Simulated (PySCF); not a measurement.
# Excited-state calculation, with input and output: C$_{4}$H$_{2}$F$_{3}$NSe

C$_{4}$H$_{2}$F$_{3}$NSe, computed with TDDFT X3LYP/STO-3G, vertical, gas phase, core orbitals frozen in the response (PySCF 2.14.0).

The geometry comes from this level: GFN2-xTB. It belongs to a series of runs on one base structure; here: X3LYP/STO-3G; 1 states; guess atom.

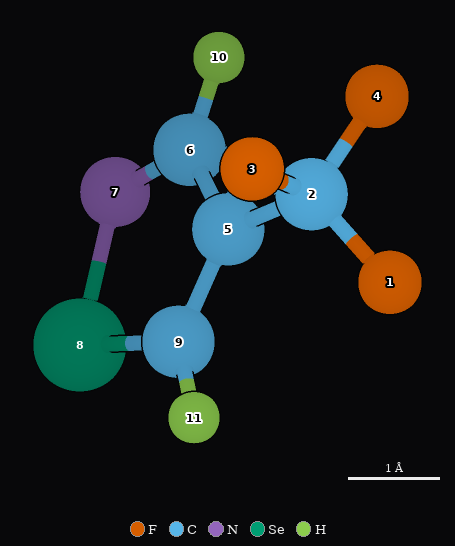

The structure (ball-and-stick view, seen at a tilt; atoms are numbered from 1 in the order of the input). Bond lengths as drawn: C–C 1.37 to 1.49 Å, C–F 1.34 to 1.35 Å, C–H 1.07 to 1.08 Å, C–N 1.30 Å, C–Se 1.83 Å and N–Se 1.77 Å.

### Input file
```
{"job": {"kind": "uv", "xc": "X3LYP", "basis": "STO-3G", "nstates": 1, "ntriplets": 0, "tda": false, "scf": {"guess": "atom"}}, "charge": 0, "multiplicity": 1}
F     -1.991805     1.032314    -0.642166
C     -1.441451     0.017793     0.046009
F     -1.902120     0.132274     1.307314
F     -1.962822    -1.112778    -0.446206
C      0.049963     0.035534    -0.013989
C      0.852876    -1.126580    -0.117725
N      2.141999    -0.965307    -0.137814
Se     2.579752     0.747738    -0.020763
C      0.800491     1.180905     0.054307
H      0.450908    -2.124460    -0.187501
H      0.427634     2.185238     0.132571
```

The first line tells a small driver script what to run in PySCF; the rest is the geometry in Å.

Hardware: 1 CPU thread, shared host.

Command:
```bash
OMP_NUM_THREADS=1 python <driver script> task.json out
```

### What the program printed
```
final grid: 114456 points
cycle   1  E = -2875.3434104154  dE =  6.388e-01  |g| = 6.381e-01  |ddm| = 5.430e+00
cycle   2  E = -2875.2230105623  dE =  1.204e-01  |g| = 9.217e-01  |ddm| = 1.988e+00
cycle   3  E = -2875.4624201374  dE = -2.394e-01  |g| = 2.159e-01  |ddm| = 1.339e+00
cycle   4  E = -2875.4773201973  dE = -1.490e-02  |g| = 3.367e-02  |ddm| = 3.254e-01
cycle   5  E = -2875.4775350833  dE = -2.149e-04  |g| = 2.106e-02  |ddm| = 6.075e-02
cycle   6  E = -2875.4776694875  dE = -1.344e-04  |g| = 2.815e-03  |ddm| = 2.894e-02
cycle   7  E = -2875.4776720751  dE = -2.588e-06  |g| = 8.748e-04  |ddm| = 4.839e-03
cycle   8  E = -2875.4776723103  dE = -2.352e-07  |g| = 1.105e-04  |ddm| = 1.229e-03
cycle   9  E = -2875.4776723148  dE = -4.565e-09  |g| = 3.591e-05  |ddm| = 2.268e-04
cycle  10  E = -2875.4776723153  dE = -4.484e-10  |g| = 9.629e-06  |ddm| = 7.171e-05
converged SCF energy = -2875.4776723153

Static polarisability (au): isotropic 35.722, principal 14.224 39.315 53.627

Singlet excitations
state   eV       nm        f      main configurations
  1   5.1264    241.9   0.00690   H->L 0.98
```

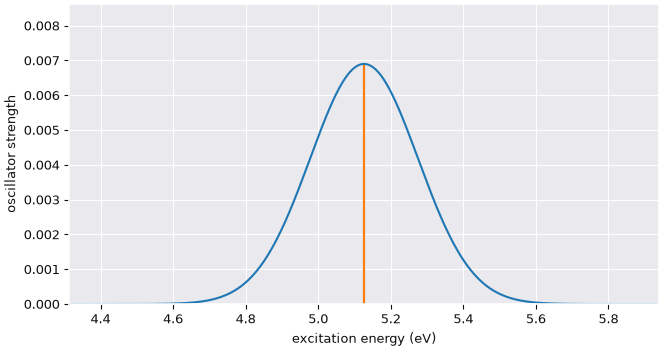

Computed excitations as sticks (degenerate states added up, dark ones marked on the axis), with a Gaussian envelope of 0.35 eV full width at half maximum, scaled to the tallest. Of the 1 states the lowest lies at 5.13 eV (f = 0.007); the strongest line is at 5.13 eV, or 242 nm (f = 0.007).

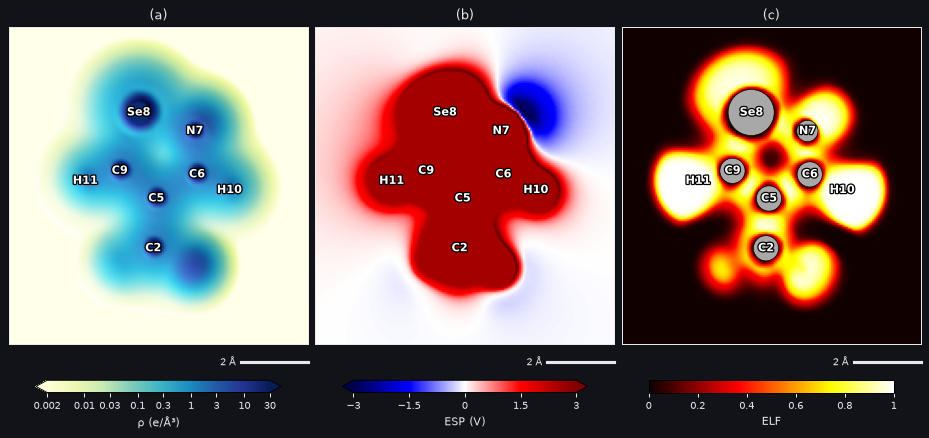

(a) total electron density; (b) molecular electrostatic potential; (c) ELF on the plane of atoms C6, C5 and C9. Grey discs, where drawn, cover atomic cores. Atoms in the plane: C, N, Se and H. C–C (1.37 Å): ρ at the midpoint is about 2 e/Å³; the ELF peaks at about 0.90 between the atoms, which marks localised, shared-pair bonding. C–Se (1.83 Å): ρ is about 1 e/Å³ halfway; the ELF peaks at about 0.90 between the atoms, as expected for localised, shared-pair bonding.

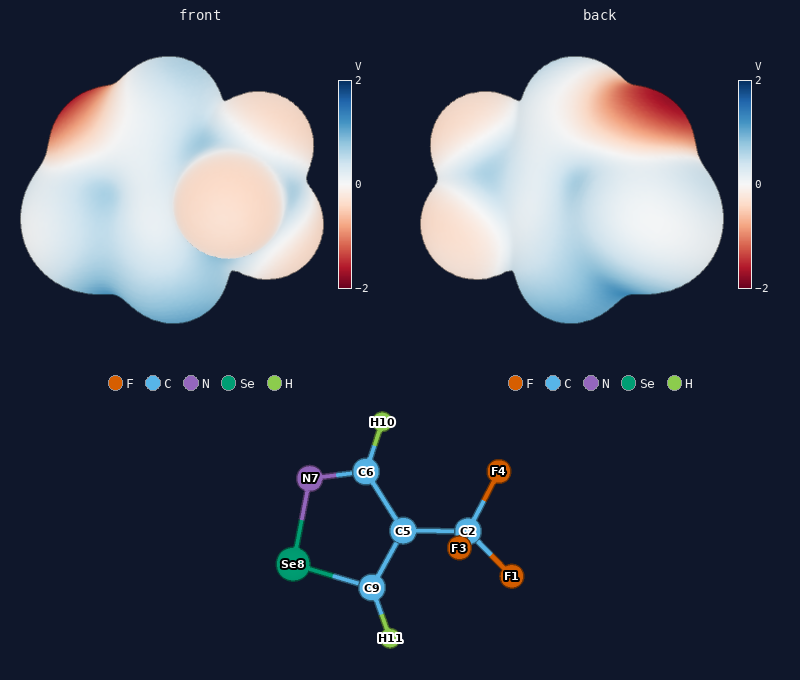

The molecular electrostatic potential painted on the density surface at 0.001 e/bohr³, seen at a tilt and from behind; red is negative and blue positive. The bare structure is drawn below in the same view. Its dipole moment is 1.58 D.

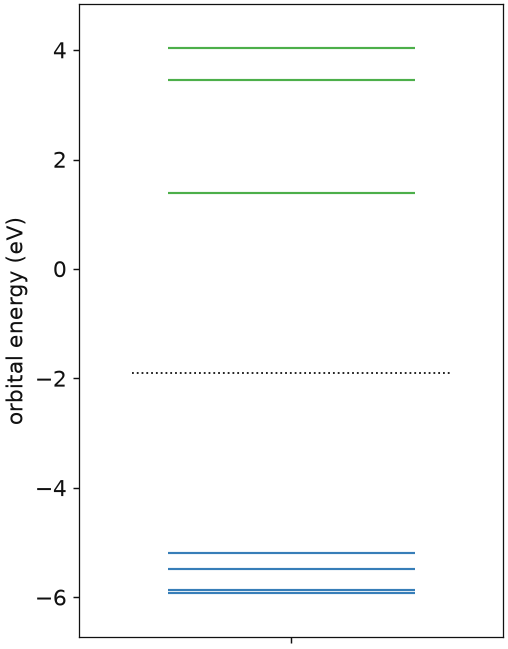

Orbital energies near the frontier; the dotted line parts filled from empty levels, and levels within 0.02 eV of each other stand side by side. Highest filled −5.19 eV, lowest empty 1.39 eV, 6.58 eV apart.

### Key numbers

| quantity | value |
| --- | --- |
| outcome | converged |
| total energy | −2875.477672 hartree |
| HOMO | −5.19 eV |
| LUMO | 1.39 eV |
| dipole moment | 1.58 D |
| mean polarisability | 35.72 a.u. |
| lowest excitation | 5.13 eV |
| wall time | 9.8 s |
| peak memory | 0.43 GiB |

### Notes

Settings chosen away from the usual ones: X3LYP/STO-3G; 1 states; guess atom. Spin–orbit coupling is left out, which matters for the heavy atoms.

Hardware used: one thread of Arm Neoverse V1. The machine was shared with other jobs.
